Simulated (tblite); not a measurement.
**Geometry relaxation, with input and output: C₅H₁₀SSi (part 1 of 2)**

- system: C₅H₁₀SSi, SMILES CCC#C[SiH2]SC
- method: GFN2-xTB geometry optimisation, gas phase (tblite 0.8.0)

It belongs to a series of runs on one base structure; here: terminal O group replaced by H.

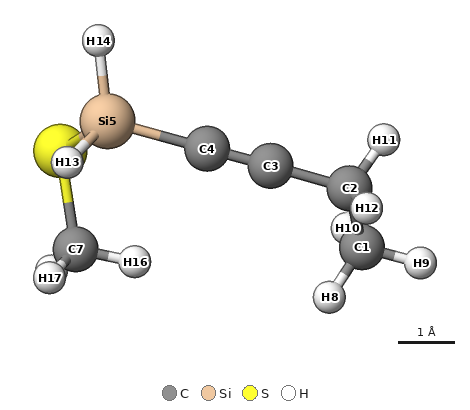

The structure as given in the input (ball-and-stick view, seen at a tilt; atoms are numbered from 1 in the order of the input). Bond lengths as drawn: C–C 1.19 to 1.51 Å, C–H 1.08 to 1.10 Å, C–S 1.81 Å, C–Si 1.87 Å, H–Si 1.48 to 1.49 Å and S–Si 2.15 Å.

Summary:

- outcome: converged
- total energy: −564.2981 eV
- hardware: 1 CPU thread, shared host
- wall time: 1.9 s
- peak memory: 0.18 GiB

Input:
```
{"job": {"kind": "relax", "xc": "GFN2-xTB", "basis": "xTB"}, "charge": 0, "multiplicity": 1}
C     -2.553900     0.027300    -1.138200
C     -2.304200    -1.013600    -0.079300
C     -0.895600    -0.973400     0.393500
C      0.236900    -0.922400     0.752000
Si     2.018000    -0.853100     1.325200
S      3.158700     0.091600    -0.239900
C      2.371800     1.707500    -0.416300
H     -2.366500     1.044200    -0.751900
H     -3.599400    -0.021300    -1.468200
H     -1.923400    -0.125600    -2.006100
H     -2.525800    -2.014000    -0.473900
H     -2.978500    -0.856100     0.778900
H      2.144500    -0.024500     2.554400
H      2.575300    -2.207000     1.562400
H      2.905000     2.295600    -1.164100
H      1.330700     1.597100    -0.727900
H      2.399300     2.259600     0.534600
```

The first line tells a small driver script what to run in tblite; the rest is the geometry in Å.

Run as:
```bash
OMP_NUM_THREADS=1 python <driver script> task.json out
```

The program's output:
```
step      E/eV     max force
  0    -564.17698    2.986
  1    -564.08274    5.714
  2    -564.25074    0.458
  3    -564.25818    0.302
  4    -564.26747    0.437
  5    -564.27392    0.330
  6    -564.27864    0.225
  7    -564.28216    0.159
  8    -564.28423    0.152
  9    -564.28605    0.144
 10    -564.28791    0.142
 11    -564.28937    0.108
 12    -564.29038    0.087
 13    -564.29105    0.074
 14    -564.29151    0.060
 15    -564.29182    0.040
 16    -564.29202    0.032
 17    -564.29220    0.055
 18    -564.29240    0.064
 19    -564.29262    0.056
 20    -564.29282    0.036
 21    -564.29299    0.040
 22    -564.29315    0.047
 23    -564.29331    0.038
 24    -564.29346    0.029
 25    -564.29357    0.023
 26    -564.29366    0.026
 27    -564.29374    0.024
 28    -564.29381    0.022
 29    -564.29390    0.022
 30    -564.29399    0.026
 31    -564.29408    0.025
 32    -564.29416    0.025
 33    -564.29424    0.019
 34    -564.29432    0.021
 35    -564.29439    0.021
 36    -564.29444    0.018
 37    -564.29450    0.017
 38    -564.29458    0.023
 39    -564.29467    0.028
 40    -564.29475    0.026
 41    -564.29481    0.019
 42    -564.29485    0.014
 43    -564.29489    0.016
 44    -564.29492    0.014
 45    -564.29496    0.014
 46    -564.29501    0.018
 47    -564.29507    0.024
 48    -564.29516    0.031
 49    -564.29526    0.027
 50    -564.29534    0.031
 51    -564.29540    0.025
 52    -564.29546    0.018
 53    -564.29552    0.019
 54    -564.29559    0.023
 55    -564.29565    0.023
 56    -564.29570    0.022
 57    -564.29575    0.021
 58    -564.29582    0.026
 59    -564.29591    0.037
 60    -564.29602    0.035
 61    -564.29613    0.026
 62    -564.29623    0.030
 63    -564.29636    0.034
 64    -564.29651    0.046
 65    -564.29668    0.041
 66    -564.29682    0.027
 67    -564.29695    0.025
 68    -564.29708    0.036
 69    -564.29725    0.045
 70    -564.29743    0.036
 71    -564.29757    0.031
 72    -564.29765    0.028
 73    -564.29773    0.027
 74    -564.29781    0.024
 75    -564.29790    0.023
 76    -564.29797    0.015
 77    -564.29801    0.021
 78    -564.29805    0.017
 79    -564.29806    0.010
 80    -564.29808    0.008
```

Trajectory as extended XYZ (Å, eV, eV/Å), 28 of the 81 frames kept, from step=0 to step=80:
```
17
Properties=species:S:1:pos:R:3:forces:R:3 step=0 energy=-564.17698
C    -2.5539    0.0273   -1.1382   -0.4250   0.8160  -0.2490
C    -2.3042   -1.0136   -0.0793    0.8100  -0.4100   0.8000
C    -0.8956   -0.9734    0.3935   -2.8430  -0.1520  -0.8990
C     0.2369   -0.9224    0.7520    2.3350   0.0870   0.8330
Si    2.0180   -0.8531    1.3252   -0.5010  -0.1700   0.3430
S     3.1587    0.0916   -0.2399    0.2860  -0.1800  -0.1310
C     2.3718    1.7075   -0.4163   -0.4220   0.6260   0.3160
H    -2.3665    1.0442   -0.7519   -0.0610  -0.4280  -0.1380
H    -3.5994   -0.0213   -1.4682    0.2340   0.0460   0.0740
H    -1.9234   -0.1256   -2.0061    0.1320  -0.0420  -0.0750
H    -2.5258   -2.0140   -0.4739    0.1840   0.0860   0.0380
H    -2.9785   -0.8561    0.7789    0.2720   0.0280  -0.1220
H     2.1445   -0.0245    2.5544   -0.0990  -0.1540  -0.3860
H     2.5753   -2.2070    1.5624   -0.1380   0.4970  -0.2570
H     2.9050    2.2956   -1.1641    0.0480  -0.2910   0.0650
H     1.3307    1.5971   -0.7279    0.1530  -0.0960   0.0330
H     2.3993    2.2596    0.5346    0.0340  -0.2630  -0.2470
17
Properties=species:S:1:pos:R:3:forces:R:3 step=3 energy=-564.25818
C    -2.5598    0.0389   -1.1426    0.0320  -0.0470   0.0160
C    -2.2920   -1.0191   -0.0673    0.0830   0.0330  -0.0110
C    -0.9086   -0.9754    0.3903   -0.1470  -0.0340  -0.0200
C     0.2420   -0.9227    0.7570    0.0870  -0.0110   0.1200
Si    2.0067   -0.8564    1.3339   -0.2210   0.0290  -0.0210
S     3.1646    0.0883   -0.2422   -0.0140  -0.0040   0.0410
C     2.3629    1.7200   -0.4107   -0.0460  -0.0050   0.0410
H    -2.3677    1.0371   -0.7542   -0.0080  -0.0140  -0.0080
H    -3.5964   -0.0197   -1.4669   -0.0070   0.0290   0.0120
H    -1.9207   -0.1260   -2.0068    0.0310   0.0100   0.0040
H    -2.5196   -2.0121   -0.4727    0.1590   0.0310   0.0340
H    -2.9709   -0.8552    0.7778    0.1580   0.0230   0.0410
H     2.1412   -0.0283    2.5430   -0.0820  -0.0170  -0.1670
H     2.5716   -2.1920    1.5538   -0.0490   0.2310  -0.1880
H     2.9067    2.2865   -1.1620    0.0520  -0.1520   0.0120
H     1.3328    1.5938   -0.7272   -0.0430  -0.0720   0.0050
H     2.4003    2.2543    0.5324    0.0130  -0.0320   0.0890
17
Properties=species:S:1:pos:R:3:forces:R:3 step=6 energy=-564.27864
C    -2.5567    0.0360   -1.1427   -0.0100   0.0640  -0.0210
C    -2.2831   -1.0157   -0.0678   -0.0800  -0.0260  -0.0100
C    -0.9115   -0.9784    0.3925   -0.0850   0.0440  -0.0560
C     0.2332   -0.9252    0.7684   -0.0020   0.0030   0.0530
Si    1.9820   -0.8492    1.3284    0.1480   0.1170  -0.1230
S     3.1609    0.0870   -0.2350   -0.0680  -0.0190   0.0480
C     2.3565    1.7181   -0.4036    0.0250  -0.1050   0.0400
H    -2.3684    1.0348   -0.7553    0.0200   0.0170   0.0060
H    -3.5956   -0.0162   -1.4646    0.0390  -0.0240   0.0120
H    -1.9161   -0.1247   -2.0063    0.0130  -0.0040  -0.0120
H    -2.4966   -2.0098   -0.4685    0.0350  -0.0630  -0.0100
H    -2.9485   -0.8515    0.7846    0.0140   0.0140   0.0510
H     2.1282   -0.0273    2.5216   -0.0730   0.1420   0.0780
H     2.5660   -2.1618    1.5252    0.0490  -0.0830  -0.1070
H     2.9136    2.2639   -1.1595   -0.0090  -0.0430   0.0280
H     1.3277    1.5835   -0.7254    0.0100  -0.0070   0.0450
H     2.4015    2.2487    0.5435   -0.0290  -0.0280  -0.0210
17
Properties=species:S:1:pos:R:3:forces:R:3 step=9 energy=-564.28605
C    -2.5553    0.0388   -1.1439    0.0060  -0.0270   0.0170
C    -2.2863   -1.0162   -0.0694    0.0280   0.0000   0.0120
C    -0.9151   -0.9741    0.3894    0.1040   0.0430   0.0130
C     0.2265   -0.9254    0.7777   -0.0210   0.0260  -0.0030
Si    1.9838   -0.8370    1.3192   -0.0240  -0.0500   0.1330
S     3.1565    0.0840   -0.2309    0.0950  -0.0300  -0.0930
C     2.3556    1.7080   -0.3975   -0.0080   0.0070  -0.0100
H    -2.3663    1.0366   -0.7548    0.0160   0.0110   0.0050
H    -3.5927   -0.0169   -1.4635   -0.0180   0.0040  -0.0300
H    -1.9131   -0.1243   -2.0068   -0.0060   0.0060   0.0100
H    -2.4845   -2.0154   -0.4678   -0.0460  -0.0010   0.0000
H    -2.9391   -0.8490    0.7925   -0.0520  -0.0190  -0.0190
H     2.1139   -0.0118    2.5190   -0.0570   0.0670  -0.0090
H     2.5685   -2.1559    1.4999    0.0190   0.0000  -0.0800
H     2.9152    2.2492   -1.1546   -0.0190  -0.0020   0.0180
H     1.3265    1.5780   -0.7193   -0.0050  -0.0160   0.0310
H     2.3988    2.2432    0.5465   -0.0140  -0.0190   0.0050
17
Properties=species:S:1:pos:R:3:forces:R:3 step=12 energy=-564.29038
C    -2.5546    0.0390   -1.1429   -0.0070  -0.0110   0.0050
C    -2.2854   -1.0171   -0.0684    0.0400   0.0190   0.0080
C    -0.9114   -0.9656    0.3867   -0.0340  -0.0160   0.0160
C     0.2262   -0.9212    0.7854    0.0790   0.0350   0.0090
Si    1.9856   -0.8333    1.3267   -0.0060  -0.0030  -0.0120
S     3.1631    0.0774   -0.2378   -0.0340  -0.0190   0.0410
C     2.3551    1.7001   -0.3942    0.0070  -0.0120  -0.0030
H    -2.3628    1.0380   -0.7541   -0.0110  -0.0390  -0.0060
H    -3.5918   -0.0170   -1.4664    0.0070   0.0170  -0.0040
H    -1.9119   -0.1234   -2.0059   -0.0030  -0.0010   0.0160
H    -2.4830   -2.0185   -0.4669   -0.0160   0.0620   0.0240
H    -2.9400   -0.8503    0.7943   -0.0060  -0.0280  -0.0560
H     2.0966    0.0095    2.5180   -0.0170   0.0130  -0.0310
H     2.5739   -2.1549    1.4728    0.0080   0.0120  -0.0110
H     2.9134    2.2411   -1.1499   -0.0110   0.0470  -0.0250
H     1.3249    1.5718   -0.7109   -0.0160  -0.0430  -0.0010
H     2.3951    2.2364    0.5489    0.0210  -0.0320   0.0310
17
Properties=species:S:1:pos:R:3:forces:R:3 step=15 energy=-564.29182
C    -2.5546    0.0378   -1.1424    0.0100   0.0130  -0.0120
C    -2.2816   -1.0152   -0.0676   -0.0200   0.0020  -0.0050
C    -0.9090   -0.9643    0.3893    0.0060  -0.0050   0.0240
C     0.2292   -0.9160    0.7871   -0.0300   0.0150  -0.0210
Si    1.9860   -0.8325    1.3288    0.0230   0.0120  -0.0210
S     3.1624    0.0736   -0.2366   -0.0080   0.0130   0.0050
C     2.3552    1.6971   -0.3936   -0.0050  -0.0010   0.0010
H    -2.3628    1.0354   -0.7541   -0.0040   0.0170   0.0090
H    -3.5911   -0.0155   -1.4677    0.0020  -0.0070   0.0090
H    -1.9115   -0.1233   -2.0043    0.0130  -0.0080  -0.0130
H    -2.4840   -2.0141   -0.4646    0.0130  -0.0140  -0.0120
H    -2.9415   -0.8533    0.7899   -0.0110   0.0100   0.0130
H     2.0889    0.0179    2.5141    0.0000   0.0070  -0.0070
H     2.5768   -2.1531    1.4627    0.0120  -0.0050   0.0160
H     2.9107    2.2429   -1.1500   -0.0320   0.0080   0.0120
H     1.3236    1.5649   -0.7078    0.0170  -0.0230   0.0060
H     2.3964    2.2299    0.5524    0.0140  -0.0330  -0.0040
17
Properties=species:S:1:pos:R:3:forces:R:3 step=18 energy=-564.29240
C    -2.5533    0.0388   -1.1433    0.0050  -0.0040   0.0110
C    -2.2823   -1.0144   -0.0675    0.0010  -0.0080   0.0080
C    -0.9100   -0.9645    0.3927   -0.0230   0.0070  -0.0050
C     0.2296   -0.9116    0.7855    0.0110   0.0030  -0.0010
Si    1.9882   -0.8314    1.3272   -0.0310  -0.0120   0.0070
S     3.1622    0.0736   -0.2363    0.0500  -0.0050  -0.0400
C     2.3548    1.6952   -0.3933   -0.0040  -0.0100   0.0060
H    -2.3632    1.0363   -0.7532    0.0040   0.0080  -0.0080
H    -3.5903   -0.0157   -1.4672    0.0070  -0.0020  -0.0020
H    -1.9098   -0.1242   -2.0051    0.0020   0.0070   0.0040
H    -2.4830   -2.0136   -0.4653    0.0110  -0.0050  -0.0080
H    -2.9440   -0.8532    0.7891   -0.0060   0.0110   0.0010
H     2.0861    0.0222    2.5115    0.0060  -0.0040  -0.0110
H     2.5796   -2.1528    1.4615    0.0000   0.0190   0.0160
H     2.9052    2.2456   -1.1492   -0.0090   0.0040  -0.0030
H     1.3244    1.5587   -0.7058   -0.0220  -0.0100   0.0060
H     2.3988    2.2230    0.5541   -0.0040   0.0020   0.0190
17
Properties=species:S:1:pos:R:3:forces:R:3 step=21 energy=-564.29299
C    -2.5511    0.0396   -1.1431   -0.0080  -0.0060   0.0090
C    -2.2834   -1.0143   -0.0665    0.0050   0.0050   0.0010
C    -0.9125   -0.9634    0.3967    0.0040   0.0130  -0.0120
C     0.2292   -0.9063    0.7829    0.0050  -0.0100   0.0010
Si    1.9876   -0.8306    1.3247    0.0150   0.0180  -0.0320
S     3.1683    0.0726   -0.2408    0.0000  -0.0180   0.0020
C     2.3535    1.6915   -0.3919    0.0000  -0.0120   0.0050
H    -2.3630    1.0383   -0.7534    0.0100  -0.0150  -0.0120
H    -3.5881   -0.0162   -1.4668    0.0060   0.0040  -0.0100
H    -1.9074   -0.1242   -2.0051   -0.0040   0.0120   0.0230
H    -2.4798   -2.0138   -0.4671   -0.0030   0.0130   0.0100
H    -2.9473   -0.8516    0.7886   -0.0020  -0.0080  -0.0150
H     2.0838    0.0266    2.5064    0.0110  -0.0020  -0.0090
H     2.5827   -2.1495    1.4626   -0.0060   0.0090   0.0170
H     2.8970    2.2487   -1.1481   -0.0030  -0.0060   0.0020
H     1.3226    1.5497   -0.7020   -0.0090   0.0010   0.0220
H     2.4009    2.2147    0.5585   -0.0200   0.0030  -0.0020
17
Properties=species:S:1:pos:R:3:forces:R:3 step=24 energy=-564.29346
C    -2.5505    0.0395   -1.1417   -0.0020   0.0100  -0.0160
C    -2.2836   -1.0135   -0.0655   -0.0020   0.0080  -0.0040
C    -0.9135   -0.9606    0.3979    0.0260   0.0060  -0.0010
C     0.2295   -0.9042    0.7806   -0.0020  -0.0080  -0.0080
Si    1.9889   -0.8280    1.3188    0.0190   0.0030   0.0020
S     3.1736    0.0700   -0.2450   -0.0240   0.0170   0.0010
C     2.3524    1.6872   -0.3902   -0.0070   0.0010   0.0020
H    -2.3614    1.0383   -0.7551    0.0010   0.0090   0.0150
H    -3.5860   -0.0162   -1.4683   -0.0150   0.0030  -0.0090
H    -1.9058   -0.1225   -2.0022    0.0170  -0.0080  -0.0090
H    -2.4779   -2.0125   -0.4672   -0.0060  -0.0050   0.0070
H    -2.9505   -0.8514    0.7865   -0.0040  -0.0090   0.0100
H     2.0845    0.0289    2.5010    0.0110   0.0050  -0.0140
H     2.5839   -2.1455    1.4671   -0.0060  -0.0020   0.0080
H     2.8902    2.2500   -1.1469   -0.0070  -0.0180   0.0100
H     1.3199    1.5432   -0.6957    0.0090  -0.0060   0.0170
H     2.3992    2.2093    0.5614   -0.0080  -0.0080  -0.0110
17
Properties=species:S:1:pos:R:3:forces:R:3 step=27 energy=-564.29374
C    -2.5503    0.0406   -1.1425    0.0050   0.0010  -0.0010
C    -2.2836   -1.0122   -0.0653    0.0040   0.0000  -0.0010
C    -0.9126   -0.9580    0.3978   -0.0110  -0.0010  -0.0080
C     0.2310   -0.9036    0.7787    0.0110  -0.0040  -0.0040
Si    1.9914   -0.8262    1.3156   -0.0130  -0.0140   0.0150
S     3.1745    0.0698   -0.2478    0.0030  -0.0030  -0.0090
C     2.3508    1.6844   -0.3886   -0.0110   0.0040   0.0040
H    -2.3604    1.0391   -0.7545   -0.0090   0.0020   0.0030
H    -3.5859   -0.0156   -1.4704    0.0080   0.0080  -0.0040
H    -1.9029   -0.1224   -2.0012    0.0020  -0.0020  -0.0050
H    -2.4775   -2.0118   -0.4663    0.0020   0.0020   0.0030
H    -2.9526   -0.8524    0.7861    0.0140   0.0020   0.0040
H     2.0862    0.0318    2.4961    0.0120   0.0160  -0.0030
H     2.5841   -2.1435    1.4705    0.0000  -0.0100   0.0030
H     2.8852    2.2488   -1.1454    0.0000  -0.0030  -0.0080
H     1.3184    1.5382   -0.6899   -0.0210  -0.0060  -0.0050
H     2.3972    2.2051    0.5627    0.0040   0.0080   0.0160
17
Properties=species:S:1:pos:R:3:forces:R:3 step=30 energy=-564.29399
C    -2.5493    0.0419   -1.1437    0.0030  -0.0070   0.0120
C    -2.2832   -1.0106   -0.0655    0.0020  -0.0030  -0.0020
C    -0.9118   -0.9559    0.3967    0.0030  -0.0060  -0.0020
C     0.2328   -0.9042    0.7756   -0.0100  -0.0020  -0.0030
Si    1.9922   -0.8267    1.3149    0.0060   0.0020  -0.0060
S     3.1747    0.0693   -0.2513   -0.0120  -0.0170   0.0160
C     2.3472    1.6826   -0.3864   -0.0050  -0.0050   0.0010
H    -2.3610    1.0402   -0.7533   -0.0020  -0.0070  -0.0140
H    -3.5847   -0.0136   -1.4733    0.0180   0.0020  -0.0020
H    -1.8998   -0.1226   -2.0013   -0.0120   0.0130   0.0120
H    -2.4766   -2.0110   -0.4650    0.0030   0.0030  -0.0070
H    -2.9518   -0.8528    0.7867    0.0160   0.0150  -0.0030
H     2.0901    0.0375    2.4906    0.0060   0.0130   0.0020
H     2.5842   -2.1434    1.4744    0.0030  -0.0140   0.0020
H     2.8802    2.2466   -1.1449   -0.0180   0.0060   0.0020
H     1.3139    1.5325   -0.6849   -0.0030   0.0090  -0.0010
H     2.3958    2.2022    0.5661    0.0010   0.0000  -0.0070
17
Properties=species:S:1:pos:R:3:forces:R:3 step=33 energy=-564.29424
C    -2.5479    0.0425   -1.1435   -0.0010   0.0050  -0.0050
C    -2.2822   -1.0097   -0.0659    0.0060  -0.0020   0.0010
C    -0.9107   -0.9549    0.3949    0.0150  -0.0110   0.0030
C     0.2343   -0.9053    0.7726    0.0060  -0.0010   0.0120
Si    1.9933   -0.8277    1.3145    0.0010  -0.0040   0.0130
S     3.1731    0.0668   -0.2530   -0.0090   0.0040   0.0000
C     2.3429    1.6801   -0.3843    0.0020  -0.0100  -0.0040
H    -2.3619    1.0408   -0.7538    0.0090   0.0110   0.0000
H    -3.5815   -0.0116   -1.4766   -0.0130  -0.0120   0.0010
H    -1.8980   -0.1210   -2.0001    0.0100   0.0090  -0.0040
H    -2.4755   -2.0100   -0.4647   -0.0030  -0.0050  -0.0090
H    -2.9486   -0.8510    0.7873    0.0010   0.0130   0.0040
H     2.0953    0.0445    2.4854   -0.0030  -0.0070  -0.0090
H     2.5843   -2.1454    1.4789   -0.0060   0.0080   0.0000
H     2.8727    2.2452   -1.1443   -0.0170   0.0020   0.0040
H     1.3088    1.5288   -0.6802    0.0050   0.0100   0.0060
H     2.3945    2.1998    0.5684   -0.0030  -0.0090  -0.0140
17
Properties=species:S:1:pos:R:3:forces:R:3 step=36 energy=-564.29444
C    -2.5467    0.0436   -1.1437    0.0050   0.0050  -0.0070
C    -2.2805   -1.0091   -0.0663    0.0050   0.0070  -0.0050
C    -0.9084   -0.9558    0.3939   -0.0040  -0.0080  -0.0040
C     0.2362   -0.9060    0.7722    0.0030  -0.0040   0.0170
Si    1.9946   -0.8286    1.3155   -0.0010   0.0010   0.0000
S     3.1709    0.0647   -0.2545    0.0060  -0.0020  -0.0150
C     2.3395    1.6765   -0.3830   -0.0060   0.0060  -0.0040
H    -2.3614    1.0424   -0.7543    0.0020   0.0020   0.0040
H    -3.5800   -0.0118   -1.4787    0.0000  -0.0100   0.0100
H    -1.8954   -0.1182   -1.9996    0.0080   0.0030  -0.0070
H    -2.4749   -2.0094   -0.4658   -0.0050   0.0100   0.0040
H    -2.9457   -0.8477    0.7879    0.0050  -0.0010  -0.0060
H     2.0986    0.0499    2.4803   -0.0050  -0.0040   0.0110
H     2.5841   -2.1461    1.4821    0.0000   0.0010   0.0030
H     2.8640    2.2447   -1.1436    0.0040   0.0010  -0.0130
H     1.3048    1.5266   -0.6755   -0.0160  -0.0040   0.0020
H     2.3933    2.1963    0.5688    0.0000  -0.0010   0.0100
17
Properties=species:S:1:pos:R:3:forces:R:3 step=39 energy=-564.29467
C    -2.5444    0.0459   -1.1454    0.0120  -0.0060   0.0080
C    -2.2775   -1.0072   -0.0677    0.0000   0.0020  -0.0040
C    -0.9054   -0.9583    0.3921    0.0050   0.0080   0.0010
C     0.2379   -0.9081    0.7751   -0.0200  -0.0060   0.0040
Si    1.9960   -0.8294    1.3165    0.0140   0.0120  -0.0170
S     3.1687    0.0625   -0.2589   -0.0140   0.0010  -0.0030
C     2.3343    1.6738   -0.3824   -0.0080   0.0090  -0.0010
H    -2.3604    1.0447   -0.7543   -0.0100  -0.0090  -0.0060
H    -3.5785   -0.0140   -1.4792    0.0270   0.0060   0.0050
H    -1.8908   -0.1142   -2.0005   -0.0110   0.0040   0.0020
H    -2.4754   -2.0070   -0.4665   -0.0050   0.0070   0.0010
H    -2.9411   -0.8440    0.7876    0.0040  -0.0020  -0.0100
H     2.1017    0.0544    2.4765   -0.0030  -0.0020   0.0200
H     2.5835   -2.1466    1.4867    0.0100  -0.0080   0.0040
H     2.8548    2.2437   -1.1450   -0.0030  -0.0060  -0.0010
H     1.2976    1.5239   -0.6695    0.0010  -0.0080   0.0020
H     2.3918    2.1919    0.5705    0.0030  -0.0040  -0.0030
```

Hardware: one thread of Intel Xeon at 2.5 GHz. The machine was shared with other jobs.
